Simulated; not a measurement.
Nudged elastic band of C₂H₂ClSi (charge +1)

The run: nudged elastic band of C₂H₂ClSi, charge +1. Method and program: RKS B3LYP-D4/def2-SVP.

It belongs to a series of runs on one base structure; here: band between the two ends. Figures and captions count atoms from 1; the log counts them from 0 in places.

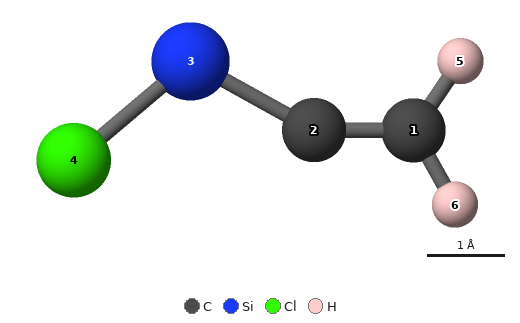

**Figure 1.** The structure as given in the input (ball-and-stick view, seen on its broad side; atoms are numbered from 1 in the order of the input).

The input:
```yaml
crystal:
  periodic: [false, false, false]
  atoms:
    - { symbol: C, position_ang: [-0.237059, 1.229082, -0.033926] }
    - { symbol: C, position_ang: [0.034788, -0.042243, -0.06856] }
    - { symbol: Si, position_ang: [0.065852, -1.699691, 0.72701] }
    - { symbol: Cl, position_ang: [0.831095, -3.080337, -0.530458] }
    - { symbol: H, position_ang: [-0.676962, 1.750021, 0.833763] }
    - { symbol: H, position_ang: [-0.017713, 1.843158, -0.927828] }
total_charge: 1
basis:
  gaussian: { orbitals: def2-SVP }
hamiltonian:
  xc: b3lyp
  dispersion: d4
neb:
  order_check: false
  images: 5
  f_tol: 0.03
  max_iterations: 60
  final_atoms:
    - { symbol: C, position_ang: [-0.27182362, 1.22088169, 0.06183875] }
    - { symbol: C, position_ang: [-0.01781144, -0.05452634, 0.07475285] }
    - { symbol: Si, position_ang: [0.61264466, -1.56769007, -0.75995788] }
    - { symbol: Cl, position_ang: [0.46721448, -3.16915332, 0.45928543] }
    - { symbol: H, position_ang: [-0.71477124, 1.68691246, 0.96266976] }
    - { symbol: H, position_ang: [-0.07545183, 1.88356558, -0.7985879] }
  initial_path:
    images:
      - { positions_ang: [[-0.237059, 1.229082, -0.033926], [0.034788, -0.042243, -0.06856], [0.065852, -1.699691, 0.72701], [0.831095, -3.080337, -0.530458], [-0.676962, 1.750021, 0.833763], [-0.017713, 1.843158, -0.927828]] }
      - { positions_ang: [[-0.23906768, 1.24387809, -0.02092718], [-0.0056716, -0.01133231, -0.19958025], [0.05317594, -1.68752156, 0.44798561], [0.86031331, -3.15986419, -0.26829997], [-0.56862519, 1.69452141, 0.90135147], [-0.10012378, 1.92030856, -0.86052868]] }
      - { positions_ang: [[-0.24107635, 1.25867418, -0.00792837], [-0.0461312, 0.01957838, -0.3306005], [0.04049987, -1.67535213, 0.16896122], [0.88953163, -3.23939139, -0.00614193], [-0.46028838, 1.63902182, 0.96893994], [-0.18253457, 1.99745913, -0.79322936]] }
      - { positions_ang: [[-0.24308503, 1.27347027, 0.00507045], [-0.08659081, 0.05048907, -0.46162076], [0.02782381, -1.66318269, -0.11006317], [0.91874994, -3.31891858, 0.2560161], [-0.35195157, 1.58352224, 1.03652842], [-0.26494535, 2.07460969, -0.72593004]] }
      - { positions_ang: [[-0.25266456, 1.25594075, 0.02399321], [-0.06366435, 0.01548394, -0.28282956], [0.22276409, -1.63135182, -0.32669474], [0.76823812, -3.26899683, 0.32377255], [-0.47289146, 1.61798565, 1.01190886], [-0.20178084, 2.01092832, -0.75014933]] }
      - { positions_ang: [[-0.26224409, 1.23841122, 0.04291598], [-0.0407379, -0.0195212, -0.10403835], [0.41770438, -1.59952095, -0.54332631], [0.6177263, -3.21907508, 0.39152899], [-0.59383135, 1.65244905, 0.98728931], [-0.13861634, 1.94724695, -0.77436862]] }
      - { positions_ang: [[-0.27182362, 1.22088169, 0.06183875], [-0.01781144, -0.05452634, 0.07475285], [0.61264466, -1.56769007, -0.75995788], [0.46721448, -3.16915332, 0.45928543], [-0.71477124, 1.68691246, 0.96266976], [-0.07545183, 1.88356558, -0.7985879]] }
```

Run on 1 thread of Arm Neoverse V1, 24 GiB of memory available, shared host.

Run as:
```bash
dft run input.yaml --threads 1 --pin off --max-ram 2048MiB --backend cpu --events-out ev --progress --plain --runs-dir out
```

What the program printed:
```
Engine: dft, aarch64-unknown-linux-gnu
Functional definition: B3LYP
  parameter a0 = 0.2
  parameter ax = 0.72
  parameter ac = 0.81
  exchange = (1 - a0 - ax)*slater_x + ax*b88_x + a0*exact_x
  correlation = (1 - ac)*vwn_rpa_c + ac*lyp_c
785 factors; integrals over basis functions are off by at most 4.1e-4 eV
mean field evaluation 1: about -22469.4596 eV, gradient 7.4e1 eV
mean field evaluation 2: about -22291.3377 eV, gradient 1.8e2 eV
mean field evaluation 4: about -22487.5714 eV, gradient 2.5e1 eV
mean field evaluation 8: about -22489.5513 eV, gradient 3.2e-1 eV
mean field evaluation 16: about -22489.5638 eV, gradient 1.3e-4 eV
mean field -22489.56375864 eV, -826.4762241562 hartree, gradient 6.7e-6 eV, S^2 0.000000; 0 other end points of the search recorded, 0 dependent functions left out
the calculation of the forces begins
reference -22489.56397067 eV, -826.4762319481 hartree; 22, 22 occupied and 52, 52 virtual orbitals, 785 factors
785 factors; integrals over basis functions are off by at most 5.1e-4 eV
mean field evaluation 32: about -22489.5637 eV, gradient 1.2e-3 eV
mean field -22489.56365696 eV, -826.4762204197 hartree, gradient 6.6e-6 eV, S^2 0.000000; 0 other end points of the search recorded, 0 dependent functions left out
[... from here on the field's lines of each further geometry are left out, up to the last ...]
NEB iter   1: max|band force component| = 7.874e0 eV/Å  barrier→ = 1.4726 eV  barrier← = 1.4725 eV  Δτ_max = 0.1882 Å  (209 SCF iters)
NEB iter   2: max|band force component| = 2.585e0 eV/Å  barrier→ = 1.2568 eV  barrier← = 1.2567 eV  Δτ_max = 0.1964 Å  (164 SCF iters)
NEB iter   3: max|band force component| = 1.903e0 eV/Å  barrier→ = 0.9763 eV  barrier← = 0.9762 eV  Δτ_max = 0.0794 Å  (158 SCF iters)
NEB iter   4: max|band force component| = 7.915e-1 eV/Å  barrier→ = 0.8971 eV  barrier← = 0.8971 eV  Δτ_max = 0.0694 Å  (161 SCF iters)
NEB iter   5: max|band force component| = 5.329e-1 eV/Å  barrier→ = 0.8957 eV  barrier← = 0.8956 eV  Δτ_max = 0.1983 Å  (159 SCF iters)
NEB iter   6: max|band force component| = 1.873e0 eV/Å  barrier→ = 0.9429 eV  barrier← = 0.9428 eV  Δτ_max = 0.0915 Å  (158 SCF iters)
NEB iter   7: max|band force component| = 6.812e-1 eV/Å  barrier→ = 0.9739 eV  barrier← = 0.9739 eV  Δτ_max = 0.1020 Å  (159 SCF iters)
NEB iter   8: max|band force component| = 3.052e0 eV/Å  barrier→ = 1.1334 eV  barrier← = 1.1333 eV  Δτ_max = 0.0379 Å  (160 SCF iters)
NEB iter   9: max|band force component| = 1.534e0 eV/Å  barrier→ = 1.0618 eV  barrier← = 1.0617 eV  Δτ_max = 0.0997 Å  (160 SCF iters)
NEB iter  10: max|band force component| = 2.944e-1 eV/Å  barrier→ = 0.9596 eV  barrier← = 0.9596 eV  CI = image 3  Δτ_max = 0.0432 Å  (162 SCF iters)
NEB iter  11: max|band force component| = 2.733e-1 eV/Å  barrier→ = 0.9560 eV  barrier← = 0.9559 eV  CI = image 3  Δτ_max = 0.0400 Å  (159 SCF iters)
NEB iter  12: max|band force component| = 2.247e-1 eV/Å  barrier→ = 0.9610 eV  barrier← = 0.9609 eV  CI = image 3  Δτ_max = 0.0650 Å  (162 SCF iters)
NEB iter  13: max|band force component| = 7.651e-1 eV/Å  barrier→ = 0.9847 eV  barrier← = 0.9847 eV  CI = image 3  Δτ_max = 0.0331 Å  (154 SCF iters)
NEB iter  14: max|band force component| = 5.148e-1 eV/Å  barrier→ = 0.9656 eV  barrier← = 0.9656 eV  CI = image 3  Δτ_max = 0.0181 Å  (152 SCF iters)
NEB iter  15: max|band force component| = 2.219e-1 eV/Å  barrier→ = 0.9582 eV  barrier← = 0.9581 eV  CI = image 3  Δτ_max = 0.0068 Å  (147 SCF iters)
NEB iter  16: max|band force component| = 6.790e-2 eV/Å  barrier→ = 0.9567 eV  barrier← = 0.9566 eV  CI = image 3  Δτ_max = 0.0110 Å  (132 SCF iters)
NEB iter  17: max|band force component| = 4.274e-2 eV/Å  barrier→ = 0.9559 eV  barrier← = 0.9558 eV  CI = image 3  Δτ_max = 0.0076 Å  (136 SCF iters)
NEB iter  18: max|band force component| = 4.065e-2 eV/Å  barrier→ = 0.9557 eV  barrier← = 0.9556 eV  CI = image 3  Δτ_max = 0.0055 Å  (132 SCF iters)
NEB iter  19: max|band force component| = 3.912e-2 eV/Å  barrier→ = 0.9555 eV  barrier← = 0.9554 eV  CI = image 3  Δτ_max = 0.0125 Å  (125 SCF iters)
NEB iter  20: max|band force component| = 2.198e-2 eV/Å  barrier→ = 0.9553 eV  barrier← = 0.9552 eV  CI = image 3  Δτ_max = 0.0328 Å  (147 SCF iters)
NEB iter  21: max|band force component| = 4.823e-1 eV/Å  barrier→ = 0.9655 eV  barrier← = 0.9654 eV  CI = image 3  Δτ_max = 0.0165 Å  (32 SCF iters)
NEB iter  22: max|band force component| = 2.359e-1 eV/Å  barrier→ = 0.9575 eV  barrier← = 0.9575 eV  CI = image 3  Δτ_max = 0.0163 Å  (155 SCF iters)
NEB iter  23: max|band force component| = 5.605e-2 eV/Å  barrier→ = 0.9551 eV  barrier← = 0.9550 eV  CI = image 3  Δτ_max = 0.0047 Å  (155 SCF iters)
NEB iter  24: max|band force component| = 3.981e-2 eV/Å  barrier→ = 0.9552 eV  barrier← = 0.9551 eV  CI = image 3  Δτ_max = 0.0051 Å  (124 SCF iters)
the calculation of the forces begins
reference -22489.50699367 eV, -826.4741380819 hartree; 22, 22 occupied and 52, 52 virtual orbitals, 785 factors
785 factors; integrals over basis functions are off by at most 5.0e-4 eV
mean field evaluation 992: about -22488.6161 eV, gradient 3.5e-5 eV
mean field -22488.61610700 eV, -826.4413986007 hartree, gradient 1.3e-5 eV, S^2 0.000000; 1 other end points of the search recorded, 0 dependent functions left out
the calculation of the forces begins
reference -22488.61632703 eV, -826.4414066868 hartree; 22, 22 occupied and 52, 52 virtual orbitals, 785 factors
NEB iter  25: max|band force component| = 1.674e-2 eV/Å  barrier→ = 0.9552 eV  barrier← = 0.9552 eV  CI = image 3  Δτ_max = 0.0000 Å  (269 SCF iters)
```

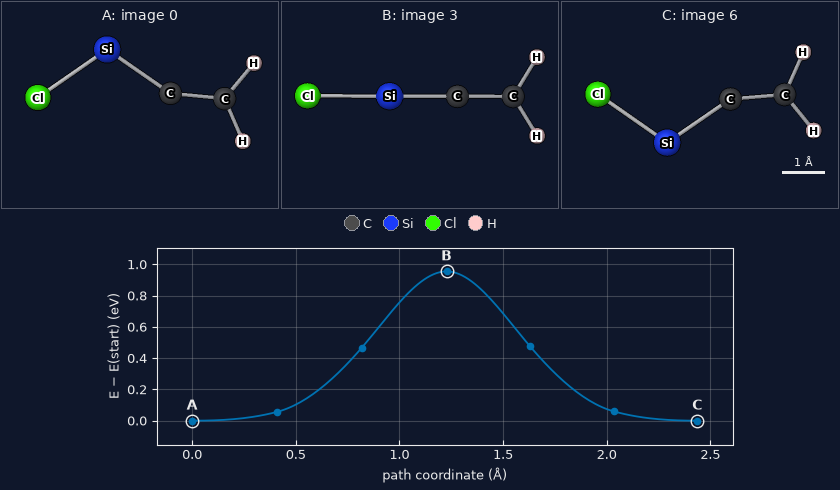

**Figure 2.** Images of the last band (counted from 0; ball-and-stick, seen on its broad side) above the energy along the path; the line is a cubic interpolation that uses the forces. The highest image is number 3, 0.955 eV above the start and 0.955 eV above the end (the climbing image); start and end have the same energy. The path is 2.44 Å long. The band converged in 25 iterations.

```
Total energy: -22488.81567341 eV, -826.4487325310 hartree
Atom 0 at    -0.280088     1.313927     0.015017 Å, force     0.007783     0.001209    -0.009330 eV/Å
Atom 1 at     0.003775     0.011607    -0.001436 Å, force    -0.011244     0.000008     0.008475 eV/Å
Atom 2 at     0.338857    -1.577397    -0.019518 Å, force     0.002176     0.000004     0.000487 eV/Å
Atom 3 at     0.741536    -3.498634    -0.037901 Å, force     0.001402     0.000739    -0.001758 eV/Å
Atom 4 at    -0.573053     1.826724     0.943772 Å, force     0.000416    -0.002428     0.000314 eV/Å
Atom 5 at    -0.231027     1.923763    -0.899934 Å, force    -0.000532     0.000469     0.001811 eV/Å
Dipole moment:    -0.096461     0.447743     0.004868 e Å
this run last wrote the band of iteration 25 to [file]; this run last wrote the band within `neb.f_tol` of iteration 20 to [file]
```

The last band as extended XYZ (Å, eV, eV/Å):
```
6
Properties=species:S:1:pos:R:3:forces:R:3 image=0 energy=-22489.77069
C    -0.2371    1.2291   -0.0339   -0.0033  -0.0009   0.0101
C     0.0348   -0.0422   -0.0686    0.0031   0.0044  -0.0102
Si    0.0659   -1.6997    0.7270   -0.0023   0.0006   0.0054
Cl    0.8311   -3.0803   -0.5305    0.0004   0.0004  -0.0013
H    -0.6770    1.7500    0.8338    0.0000  -0.0022   0.0008
H    -0.0177    1.8432   -0.9278    0.0021  -0.0022  -0.0048
6
Properties=species:S:1:pos:R:3:forces:R:3 image=1 energy=-22489.71444
C    -0.2473    1.2559   -0.0319    0.0260  -0.0390  -0.0512
C     0.0800    0.0006   -0.2190    0.0127  -0.0265  -0.0233
Si    0.1335   -1.6240    0.5702   -0.0997  -0.0279   0.2922
Cl    0.7970   -3.2788   -0.3476    0.0232   0.1705  -0.1599
H    -0.6668    1.6821    0.8955    0.0264  -0.0670  -0.0303
H    -0.0964    1.9643   -0.8673    0.0114  -0.0100  -0.0274
6
Properties=species:S:1:pos:R:3:forces:R:3 image=2 energy=-22489.30371
C    -0.2748    1.2941    0.0100    0.0260  -0.0846  -0.0388
C     0.0514    0.0280   -0.1970    0.2025   0.0842  -0.8079
Si    0.2588   -1.5923    0.2892   -0.3409  -0.0751   1.2940
Cl    0.7712   -3.4532   -0.1742    0.1019   0.1793  -0.5021
H    -0.6314    1.7654    0.9398    0.0357  -0.1743   0.0171
H    -0.1752    1.9579   -0.8679   -0.0252   0.0705   0.0377
6
Properties=species:S:1:pos:R:3:forces:R:3 image=3 energy=-22488.81545
C    -0.2801    1.3139    0.0150    0.0078   0.0012  -0.0093
C     0.0038    0.0116   -0.0014   -0.0112   0.0000   0.0085
Si    0.3389   -1.5774   -0.0195    0.0022   0.0000   0.0005
Cl    0.7415   -3.4986   -0.0379    0.0014   0.0007  -0.0018
H    -0.5731    1.8267    0.9438    0.0004  -0.0024   0.0003
H    -0.2310    1.9238   -0.8999   -0.0005   0.0005   0.0018
6
Properties=species:S:1:pos:R:3:forces:R:3 image=4 energy=-22489.29567
C    -0.2736    1.2951    0.0168    0.0040  -0.0796   0.0369
C    -0.0443    0.0037    0.1947   -0.1917  -0.0483   0.8250
Si    0.4053   -1.5560   -0.3222    0.2940   0.1050  -1.3083
Cl    0.6961   -3.4734    0.1011   -0.1466   0.1184   0.5104
H    -0.6075    1.8432    0.9166   -0.0053   0.0773  -0.0401
H    -0.1759    1.8874   -0.9069    0.0456  -0.1727  -0.0239
6
Properties=species:S:1:pos:R:3:forces:R:3 image=5 energy=-22489.71077
C    -0.2751    1.2504    0.0588   -0.0053  -0.0474   0.0478
C    -0.0576   -0.0318    0.2236   -0.0023  -0.0433   0.0359
Si    0.4990   -1.5351   -0.6083    0.0866   0.0252  -0.3158
Cl    0.6027   -3.3318    0.2761   -0.0821   0.1561   0.1734
H    -0.6512    1.8284    0.9231   -0.0060  -0.0122   0.0270
H    -0.1178    1.8198   -0.8733    0.0090  -0.0785   0.0316
6
Properties=species:S:1:pos:R:3:forces:R:3 image=6 energy=-22489.77062
C    -0.2718    1.2209    0.0618   -0.0086   0.0135  -0.0004
C    -0.0178   -0.0545    0.0748    0.0073  -0.0061  -0.0091
Si    0.6126   -1.5677   -0.7600   -0.0052   0.0014   0.0105
Cl    0.4672   -3.1692    0.4593    0.0009  -0.0018  -0.0007
H    -0.7148    1.6869    0.9627    0.0059  -0.0102  -0.0061
H    -0.0755    1.8836   -0.7986   -0.0004   0.0032   0.0058
```

Key numbers:

```csv
quantity,value
outcome,converged
"highest image above the start",0.955 eV
"highest image above the end",0.955 eV
wall time,4.5 min
peak memory,0.14 GiB
```

Notes:

Whether the highest image is a saddle point, and of what order, was not checked.
